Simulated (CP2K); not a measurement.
# Near-edge X-ray absorption of cyanate by TDDFT

Where do the core excitations of cyanate lie (C K and O K edges), and which settings decide that?

Calculated with CP2K 2026.2; linear-response TDDFT with core-valence separation, all-electron GAPW.

## Step 1: Starting point

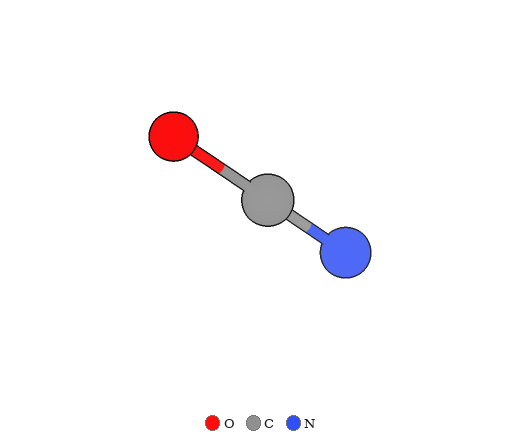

The starting structure, seen from a free direction (oxygen red, carbon grey, nitrogen blue).

Bond lengths: O1–C2 1.405 Å, C2–N3 1.160 Å. Angles: O1–C2–N3 180.0°.

## Step 2: Geometry

The start structure is a rough guess, built from the bonding pattern.

run.inp reads:

```
&GLOBAL
  PROJECT mol
  RUN_TYPE GEO_OPT
  PRINT_LEVEL LOW
&END GLOBAL
&MOTION
  &GEO_OPT
    OPTIMIZER BFGS
    MAX_ITER 60
    MAX_FORCE 6.0E-4
    MAX_DR 6.0E-3
    RMS_DR 3.0E-3
  &END GEO_OPT
&END MOTION
&FORCE_EVAL
  &DFT
    BASIS_SET_FILE_NAME BASIS_MOLOPT_UZH
    POTENTIAL_FILE_NAME POTENTIAL_UZH
    CHARGE -1
    &MGRID
      CUTOFF 320
      REL_CUTOFF 40
    &END MGRID
    &POISSON
      PERIODIC NONE
      PSOLVER WAVELET
    &END POISSON
    &SCF
      EPS_SCF 1.0E-6
      MAX_SCF 60
    &END SCF
    &XC
      &XC_FUNCTIONAL PBE
      &END XC_FUNCTIONAL
    &END XC
  &END DFT
  &SUBSYS
    &CELL
      ABC 10 10 10
      PERIODIC NONE
    &END CELL
    &TOPOLOGY
      &CENTER_COORDINATES
      &END CENTER_COORDINATES
    &END TOPOLOGY
    &COORD
      O     1.168700    0.620700    0.000000
      C    -0.072100   -0.038300    0.000000
      N    -1.096600   -0.582400    0.000000
    &END COORD
    &KIND O
      BASIS_SET TZV2P-MOLOPT-PBE-GTH-q6
      POTENTIAL GTH-PBE-q6
    &END KIND
    &KIND C
      BASIS_SET TZV2P-MOLOPT-PBE-GTH-q4
      POTENTIAL GTH-PBE-q4
    &END KIND
    &KIND N
      BASIS_SET TZV2P-MOLOPT-PBE-GTH-q5
      POTENTIAL GTH-PBE-q5
    &END KIND
  &END SUBSYS
&END FORCE_EVAL
```

Run with:

```bash
$ OMP_NUM_THREADS=2 cp2k.psmp -i run.inp -o run.out
```

Numbers of over 12 decimals in the logs are rounded to 6 here.

The log of the run:

```text
 [... set-up and first SCF ...]
    17 DIIS/Diag.  0.59E-06    0.5     0.00000052       -31.6682227095 -7.65E-11
  *** SCF run converged in    17 steps ***
  Electronic density on regular grids:        -16.0000000062       -0.0000000062
  Core density on regular grids:               14.9999999994       -0.0000000006
  Total charge density on r-space grids:       -1.0000000069
  Total charge density g-space grids:          -1.0000000069
  Overlap energy of the core charge distribution:               6.36989e-06
[...]
Total charge density on r-space grids:       -0.9999998754
  Total charge density g-space grids:          -0.9999998754
  Overlap energy of the core charge distribution:               2.47966e-06
  Self energy of the core charge distribution:                -79.720896
  Core Hamiltonian energy:                                     23.231995
  Hartree energy:                                              32.699944
  Exchange-correlation energy:                                 -7.903140
  Total energy:                                               -31.692094
 ENERGY| Total FORCE_EVAL ( QS ) energy [hartree]            -31.692094
```

Run time: 96 s. Hardware: 2 threads of Arm Neoverse V1, shared host; peak memory 0.63 GiB.

The optimisation converged. Bond lengths (Å): O1–C2 1.244, C2–N3 1.204.

## Step 3: C K edge, PBEh(45%), aug-cc-pVTZ

One atom of each bonding pattern is excited: C2 (bonded to N and O).

run.inp reads:

```
&GLOBAL
  PROJECT mol
  RUN_TYPE ENERGY
  PRINT_LEVEL LOW
&END GLOBAL
&FORCE_EVAL
  &DFT
    BASIS_SET_FILE_NAME EMSL_BASIS_SETS
    POTENTIAL_FILE_NAME POTENTIAL
    AUTO_BASIS RI_XAS MEDIUM
    CHARGE -1
    &MGRID
      CUTOFF 300
      REL_CUTOFF 50
      NGRIDS 5
    &END MGRID
    &QS
      METHOD GAPW
    &END QS
    &POISSON
      PERIODIC NONE
      PSOLVER WAVELET
    &END POISSON
    &SCF
      SCF_GUESS ATOMIC
      EPS_SCF 1.0E-07
      MAX_SCF 60
    &END SCF
    &XC
      &XC_FUNCTIONAL
        &HYB_GGA_XC_PBEH
          _BETA 0.45
        &END HYB_GGA_XC_PBEH
      &END XC_FUNCTIONAL
      &HF
        FRACTION 0.45
        &MEMORY
          MAX_MEMORY 3000
        &END MEMORY
      &END HF
    &END XC
    &XAS_TDP
      &DONOR_STATES
        DEFINE_EXCITED BY_INDEX
        ATOM_LIST 2
        STATE_TYPES 1s
        N_SEARCH 3
        LOCALIZE
      &END DONOR_STATES
      TAMM_DANCOFF T
      N_EXCITED 30
      GRID C 150 200
      &KERNEL
        RI_REGION 3
        &XC_FUNCTIONAL
          &HYB_GGA_XC_PBEH
            _BETA 0.45
          &END HYB_GGA_XC_PBEH
        &END XC_FUNCTIONAL
        &EXACT_EXCHANGE
          FRACTION 0.45
        &END EXACT_EXCHANGE
      &END KERNEL
    &END XAS_TDP
    &LOCALIZE
    &END LOCALIZE
  &END DFT
  &SUBSYS
    &CELL
      ABC 11 11 11
      PERIODIC NONE
    &END CELL
    &TOPOLOGY
      &CENTER_COORDINATES
      &END CENTER_COORDINATES
    &END TOPOLOGY
    &COORD
      O     1.098444    0.554603    0.000000
      C    -0.011962   -0.005825   -0.000000
      N    -1.086482   -0.548778   -0.000000
    &END COORD
    &KIND O
      BASIS_SET aug-cc-pVTZ
      POTENTIAL ALL
    &END KIND
    &KIND C
      BASIS_SET aug-cc-pVTZ
      POTENTIAL ALL
    &END KIND
    &KIND N
      BASIS_SET aug-cc-pVTZ
      POTENTIAL ALL
    &END KIND
  &END SUBSYS
&END FORCE_EVAL
```

The log of the run:

```text
[banner, memory and clock lines left out]
 [... set-up lines ...]
 [... banner ...]
 TOTAL NUMBERS AND MAXIMUM NUMBERS
  Total number of            - Atomic kinds:                                   3
                             - Atoms:                                          3
                             - Shell sets:                                    39
                             - Shells:                                        42
                             - Primitive Cartesian functions:                 66
                             - Cartesian basis functions:                    165
                             - Spherical basis functions:                    138
  Maximum angular momentum of the orbital basis functions:                     3
 SCF PARAMETERS         Density guess:                                    ATOMIC
                        max_scf:                                              60
                        max_scf_history:                                       0
                        max_diis:                                              4
                        eps_scf:                                        1.00E-07
                        eps_scf_history:                                0.00E+00
                        eps_diis:                                       1.00E-01
                        eps_eigval:                                     1.00E-05
                        level_shift [a.u.]:                             0.000000
                        Mixing method:                           DIRECT_P_MIXING
                        No outer SCF
 Extrapolation method: initial_guess
 Number of electrons:                                                         22
 Number of occupied orbitals:                                                 11
 Number of molecular orbitals:                                                11
 Number of orbital functions:                                                138
 Number of independent orbital functions:                                    138
 SCF WAVEFUNCTION OPTIMIZATION
  Step     Update method      Time    Convergence         Total energy    Change
     1 P_Mix/Diag. 0.40E+00    9.9     0.24843825      -172.8733610042 -1.73E+02
     2 P_Mix/Diag. 0.40E+00    1.4     0.13763419      -170.8531738085  2.02E+00
     3 P_Mix/Diag. 0.40E+00    1.4     0.09187977      -169.6830116251  1.17E+00
     4 DIIS/Diag.  0.17E-01    1.3     0.05385664      -168.9985415841  6.84E-01
     5 DIIS/Diag.  0.91E-01    1.3     0.03361749      -167.9954087712  1.00E+00
     6 P_Mix/Diag. 0.40E+00    1.4     0.05512137      -167.9619259011  3.35E-02
     7 P_Mix/Diag. 0.40E+00    1.3     0.03080622      -167.9761290656 -1.42E-02
     8 DIIS/Diag.  0.32E-01    1.4     0.07672230      -167.9850415455 -8.91E-03
     9 P_Mix/Diag. 0.40E+00    1.4     0.24764880      -167.6777516482  3.07E-01
    10 P_Mix/Diag. 0.40E+00    1.4     0.06804697      -167.7441813558 -6.64E-02
    11 P_Mix/Diag. 0.40E+00    1.4     0.03023951      -167.8430733910 -9.89E-02
    12 DIIS/Diag.  0.23E-01    1.3     0.01753103      -167.9045205312 -6.14E-02
    13 DIIS/Diag.  0.69E-01    1.3     0.01351879      -167.9951455185 -9.06E-02
    14 DIIS/Diag.  0.35E-01    1.3     0.00638096      -167.9977998176 -2.65E-03
    15 DIIS/Diag.  0.23E-01    1.3     0.00327694      -167.9982249905 -4.25E-04
    16 DIIS/Diag.  0.60E-02    1.4     0.00167415      -167.9985821970 -3.57E-04
    17 DIIS/Diag.  0.13E-02    1.4     0.00021599      -167.9986123738 -3.02E-05
    18 DIIS/Diag.  0.17E-03    1.3     0.00003322      -167.9986132654 -8.92E-07
[...]
22 DIIS/Diag.  0.88E-05    1.3     0.00000137      -167.9986132918 -5.60E-10
    23 DIIS/Diag.  0.28E-05    1.3     0.00000042      -167.9986132919 -2.49E-11
    24 DIIS/Diag.  0.11E-05    1.3     0.00000021      -167.9986132919 -2.81E-12
    25 DIIS/Diag.  0.72E-06    1.4     0.00000014      -167.9986132919 -4.26E-13
    26 DIIS/Diag.  0.65E-06    1.3     0.00000009      -167.9986132919 -1.42E-13
  *** SCF run converged in    26 steps ***
  Electronic density on regular grids:        -16.1583655909        5.8416344091
  Core density on regular grids:               21.0000000000        0.0000000000
  Hard and soft densities (Lebedev):         -101.0336343296      -95.1920012259
  Total Rho_soft + Rho1_hard - Rho1_soft      -21.9999986946
  Total charge density (r-space):              -0.9999986946
  Total Rho_soft + Rho0_soft (g-space):        -0.9999988838
  Overlap energy of the core charge distribution:               1.029e-05
  Self energy of the core charge distribution:               -149.822444
  Core Hamiltonian energy:                                    -21.316151
  Hartree energy:                                              31.590860
  Exchange-correlation energy:                                 -4.661604
  Hartree-Fock Exchange energy:                                -9.062393
  GAPW| Exc from hard and soft atomic rho1:                    -7.152455
  GAPW| local Eh = 1 center integrals:                         -7.574437
  Total energy:                                              -167.998613
  !===========================================================================!
  !                              XAS TDP                                      !
  !    Starting TDDFPT driven X-rays absorption spectroscopy calculations     !
  !===========================================================================!
  # Create and initialize the XAS_TDP environment
 LOCALIZE| The spread relative to a set of orbitals is computed
 LOCALIZE| Orbitals to be localized: Those with index between          1 and        3
 LOCALIZE| Spread defined by the Berry phase operator
 LOCALIZE| Optimal unitary transformation generated by Jacobi algorithm
  XAS_TDP| Reference calculation: Restricted Closed-Shell Kohn-Sham
  XAS_TDP| Tamm-Dancoff Approximation (TDA): On
  XAS_TDP| Transition Dipole Representation: VELOCITY
  XAS_TDP| EPS_PGF_XAS: 1.0E-05 (= EPS_PGF_ORB)
  XAS_TDP| EPS_FILTER: 1.0E-10
  XAS_TDP| Radial Grid(s) Info: Kind,  na,  nr
                                   C, 150, 200
  XAS_TDP| RI Region's Radius:  3.00 Ang
  XAS_TDP| XC Kernel Functional(s) used for the kernel:
 [... set-up lines ...]
  XAS_TDP| Exact Exchange Kernel: Yes
  EXACT_EXCHANGE| Scale: 0.450
  EXACT_EXCHANGE| Potential : Coulomb
  EXACT_EXCHANGE| EPS_SCREENING: 1.0E-08
  XAS_TDP| Overlap matrix occupation:  1.00
  # Localizing core orbitals for better identification
    Spread Functional     sum_in -w_i ln(|z_in|^2)    sum_in w_i(1-|z_in|^2)
                          sum_in w_i(1-|z_in|^2)/n
    Initial Spread (Berry) :                 0.2230925747        0.2228244239
                                             0.0742748080
    Localization by iterative Jacobi rotation
    Localization  for spin   1 converged in      1 iterations
    Spread Functional     sum_in -w_i ln(|z_in|^2)    sum_in w_i(1-|z_in|^2)
                          sum_in w_i(1-|z_in|^2)/n
    Total Spread (Berry) :                   0.2230920407        0.2228238915
                                             0.0742746305
  # Diagonalize localized MOs wrt the KS matrix in the subspace of each excited
    atom for better donor state identification.
  # Assign the relevant subset of the    3  lowest energy MOs to excited atoms
                    Associated    Associated        Distance to   MO spread (Ang^2)
  Spin  MO index    atom index     atom kind    MO center (Ang)   -w_i ln(|z_ij|^2)
     1         3             2             C          1.037E-04           2.762E-02
  # Integrating the xc kernel on the atomic grids ...
      Excited atom, natoms in RI_REGION:
                 2                    3
  # Computing the RI 3-center Coulomb integrals ...
  # Computing the RI 3-center Exchange integrals for batch    1(/   1) of 1 atoms of kind: C
  # Start of calculations for donor state of type 1s for atom   2 of kind C
    The following localized MO(s) have been associated with the donor state(s)
    based on the overlap with the components of a minimal STO basis:
                                             Spin   MO index     overlap(sum)
                                                1          3          1.00795
    The next best overlap for spin 1 is 0.00000 for MO with index    1
    Mulliken population analysis retricted to the associated MO(s) yields:
                                                  Spin  MO index     charge
                                                     1         3      1.009
    Calculations done:
    First singlet XAS excitation energy (eV):                283.979962
  !===========================================================================!
  !     End of TDDFPT driven X-rays absorption spectroscopy calculations      !
  !===========================================================================!
 ENERGY| Total FORCE_EVAL ( QS ) energy [hartree]           -167.998613
```

It took 50 s on 2 threads; peak memory 1.4 GiB; 85 s of CPU time.

138 basis functions. The leading line of an atom is its first one with 35 % of the strongest within 2.5 eV of its lowest line over the strength cut. The first lines with a strength over 0.0015, states within 0.01 eV together:

| atom | energy (eV) | states | strength, one atom |
| --- | --- | --- | --- |
| C2 (bonded to N and O) | 284.20 | 2 | 0.1377 |
|  | 285.12 | 2 | 0.0102 |
|  | 286.96 | 2 | 0.0024 |
|  | 290.29 | 1 | 0.0018 |
|  | 291.98 | 1 | 0.0030 |
|  | 293.45 | 2 | 0.0412 |
|  | 295.09 | 2 | 0.0062 |

On this uncorrected scale the thresholds (GW2X ionisation energy less its shift, from the run below) lie at C2 281.6 eV; lines above them are discretised continuum.

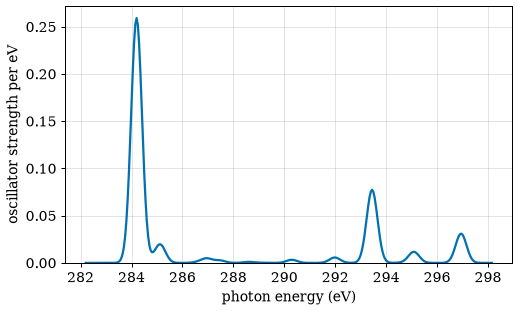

The C K spectrum of all atoms, Gaussian full width 0.5 eV.

## Step 4: GW2X correction, C K edge

Changed: GW2X switched on. The orbitals of the earlier run with this functional and basis are copied in, so most of the SCF is skipped.

run.inp, as its differences from that of step 3:

```diff
@@ -24,3 +24,3 @@
     &SCF
-      SCF_GUESS ATOMIC
+      SCF_GUESS RESTART
       EPS_SCF 1.0E-07
@@ -63,2 +63,4 @@
       &END KERNEL
+      &GW2X
+      &END GW2X
     &END XAS_TDP
```

The log of the run:

```text
 [... SCF ...]
 Total energy:                                              -167.998613
 [...]
  # Start of calculations for donor state of type 1s for atom   2 of kind C
    The following localized MO(s) have been associated with the donor state(s)
    based on the overlap with the components of a minimal STO basis:
                                             Spin   MO index     overlap(sum)
                                                1          3          1.00795
    The next best overlap for spin 1 is 0.00000 for MO with index    1
    Mulliken population analysis retricted to the associated MO(s) yields:
                                                  Spin  MO index     charge
                                                     1         3      1.009
    - GW2X correction for donor MO with spin  1 and MO index    3:
                             iteration                convergence (eV)
                                     1                       11.914669
                                     2                        1.719367
                                     3                        0.015071
                                     4                        0.000001
      Final GW2X shift for this donor MO (eV):   5.449669
    Calculations done:
    First singlet XAS excitation energy (eV):                289.429627
    Ionization potentials for XPS (GW2X):                    287.025734
  !===========================================================================!
  !     End of TDDFPT driven X-rays absorption spectroscopy calculations      !
  !===========================================================================!
 ENERGY| Total FORCE_EVAL ( QS ) energy [hartree]           -167.260811
```

The job ended after 17 s (2 threads; peak memory 1.4 GiB).

The closing ENERGY line (-167.261 Ha) differs from the SCF total energy (-167.999 Ha); it is printed after the GW2X step and isn't used here.

Against PBEh(45%) in aug-cc-pVTZ, the leading line moves by +5.45 eV, to 289.65 eV.

| atom | GW2X shift (eV) | core ionisation energy (eV) | leading line (eV) | term value (eV) |
| --- | --- | --- | --- | --- |
| C2 | 5.45 | 287.03 | 289.65 | -2.62 |

## Step 5: O K edge, PBEh(45%), aug-cc-pVTZ

One atom of each bonding pattern is excited: O1 (bonded to C).

run.inp, as its differences from that of step 4:

```diff
@@ -44,3 +44,3 @@
         DEFINE_EXCITED BY_INDEX
-        ATOM_LIST 2
+        ATOM_LIST 1
         STATE_TYPES 1s
@@ -51,3 +51,3 @@
       N_EXCITED 30
-      GRID C 150 200
+      GRID O 150 200
       &KERNEL
@@ -63,4 +63,2 @@
       &END KERNEL
-      &GW2X
-      &END GW2X
     &END XAS_TDP
```

The log of the run:

```text
 [... SCF ...]
 Total energy:                                              -167.998613
 [...]
  # Start of calculations for donor state of type 1s for atom   1 of kind O
    The following localized MO(s) have been associated with the donor state(s)
    based on the overlap with the components of a minimal STO basis:
                                             Spin   MO index     overlap(sum)
                                                1          1          0.99955
    The next best overlap for spin 1 is 0.00000 for MO with index    1
    Mulliken population analysis retricted to the associated MO(s) yields:
                                                  Spin  MO index     charge
                                                     1         1      1.000
    Calculations done:
    First singlet XAS excitation energy (eV):                528.885812
  !===========================================================================!
  !     End of TDDFPT driven X-rays absorption spectroscopy calculations      !
  !===========================================================================!
 ENERGY| Total FORCE_EVAL ( QS ) energy [hartree]           -167.998613
```

The job ended after 16 s (2 threads; peak memory 1.4 GiB).

138 basis functions. The leading line of an atom is its first one with 35 % of the strongest within 2.5 eV of its lowest line over the strength cut. The first lines with a strength over 0.0015, states within 0.01 eV together:

| atom | energy (eV) | states | strength, one atom |
| --- | --- | --- | --- |
| O1 (bonded to C) | 529.90 | 1 | 0.0029 |
|  | 529.92 | 2 | 0.0116 |
|  | 530.90 | 2 | 0.0408 |
|  | 531.64 | 1 | 0.0064 |
|  | 532.23 | 2 | 0.0021 |
|  | 532.47 | 1 | 0.0104 |
|  | 533.71 | 2 | 0.0127 |

On this uncorrected scale the thresholds (GW2X ionisation energy less its shift, from the run below) lie at O1 526.5 eV; lines above them are discretised continuum.

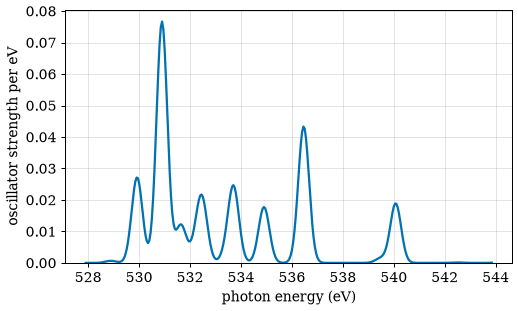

The O K spectrum of all atoms, Gaussian full width 0.5 eV.

(Continued in part 2 of 3.)

[Banner, clock and machine lines of the logs are left out without a mark of their own.]

[Logs are printed without paths, hosts, clocks, repeated set-up lines and the standing remarks that a program may print on its own settings, such as how far it seeks lower states.]

[Hosts, paths, dates, database ids (printed as entryN), source tags and the programs' standing remarks are cut or masked in the printed files.]
